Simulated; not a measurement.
# AlFH₅N: what the fields show

```xyz
8

Al    0.0166   -1.0746    0.1562
N    -0.1265    0.9810   -0.1369
H    -0.7282   -1.6536   -1.1463
H    -0.5865   -1.2470    1.6371
H     0.8571    1.2795   -0.2304
F     1.7251   -1.0503    0.0657
H    -0.6205    1.2622   -0.9953
H    -0.5371    1.5028    0.6500
```

The calculation used RKS PBE-D4/def2-SVP.

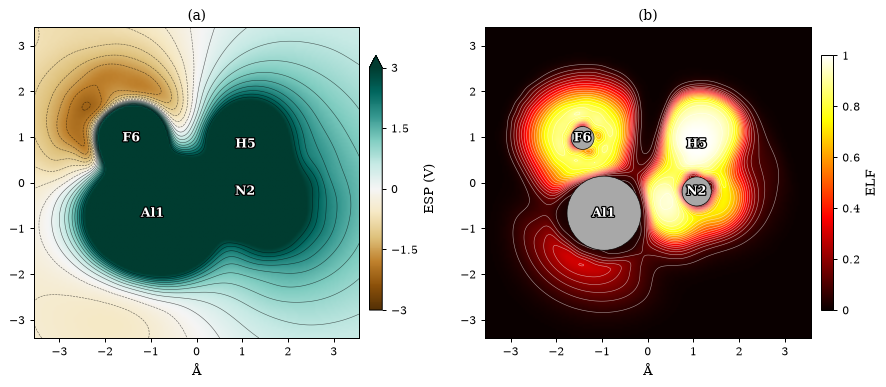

Figure 1. (a) electrostatic potential; (b) electron localisation function on the plane of atoms N2, Al1 and F6. Grey discs cover the atomic cores in the ELF map.

Describe what can be read from this map.

The section cuts through Al, N, H and F sites. Al–F (1.71 Å): the ELF peaks at about 0.85 in the valence shell of F, 0.6 Å from its nucleus, and is about 0.30 at the midpoint. Al–N (2.08 Å): the ELF peaks at about 0.95 in the valence shell of N, 0.6 Å from its nucleus, and is about 0.75 at the midpoint. N–H (1.03 Å): the ELF climbs to about 1 towards the hydrogen, as it does in any bond to H (a covalent bond by its length). The ELF also peaks beside F6, away from the bonds: lone-pair regions. In this plane, outside the dense part of the molecule, the potential is most negative (−2.2 V) near F6.

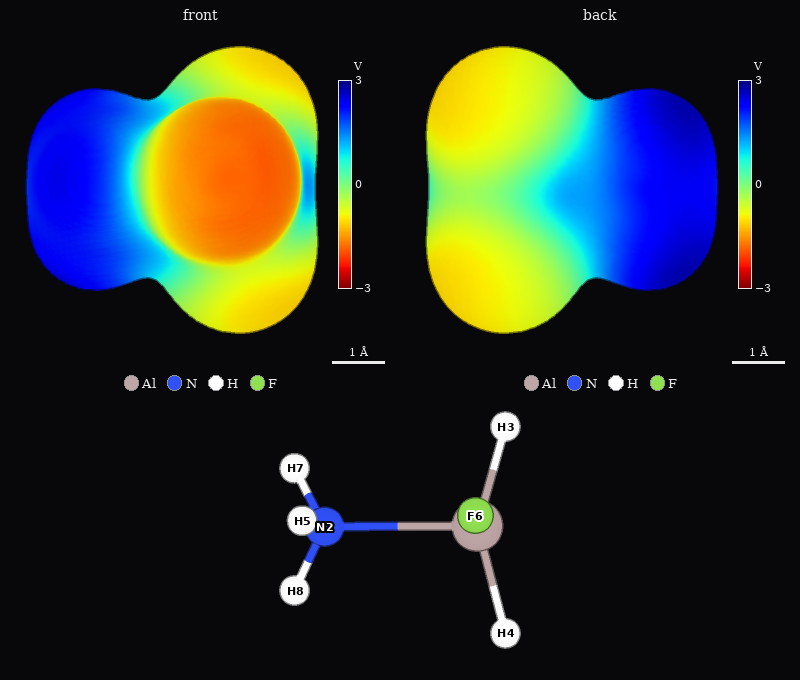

Figure 2. The molecular electrostatic potential painted on the density surface at 0.002 e/bohr³, seen from the front and from behind; the colour scale runs from red (negative) to blue (positive). The bare structure is drawn below in the same view.

Describe the electrostatic potential map.

The most negative region (about −1.9 V) lies over F6, the most positive (about +2.7 V) over H7 and H8.

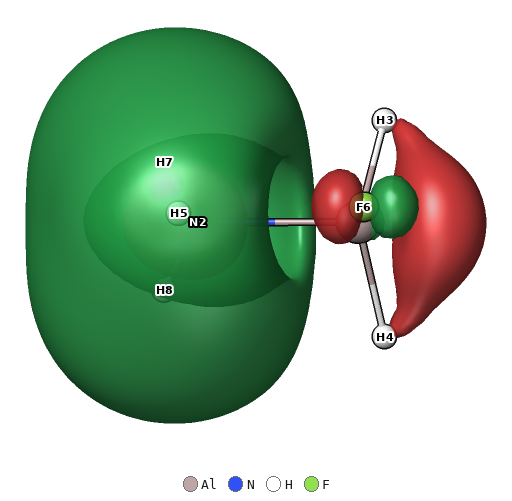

Figure 3. One frontier orbital at ±0.08 Å⁻³ᐟ² (green and red are the two phases), seen across its widest extent.

Which orbital is it: HOMO or LUMO?

The LUMO, at −0.65 eV. By Hirshfeld shares it lies mainly on N2 (about 20 %), H8 (about 20 %), H7 (about 20 %), Al1 (about 20 %) and H5 (about 15 %).

Cost: the PBE-D4/def2-SVP relaxation behind this (8 atoms in its input) needed 29 s (wall time) on one thread of AMD EPYC 7R13 (Zen 3), with a peak memory of 0.15 GiB. The command was `dft run input.yaml --threads 1 --pin off --max-ram 2048MiB --backend cpu --events-out ev --progress --plain --runs-dir out`. The host was shared with other jobs. The program was a development build.
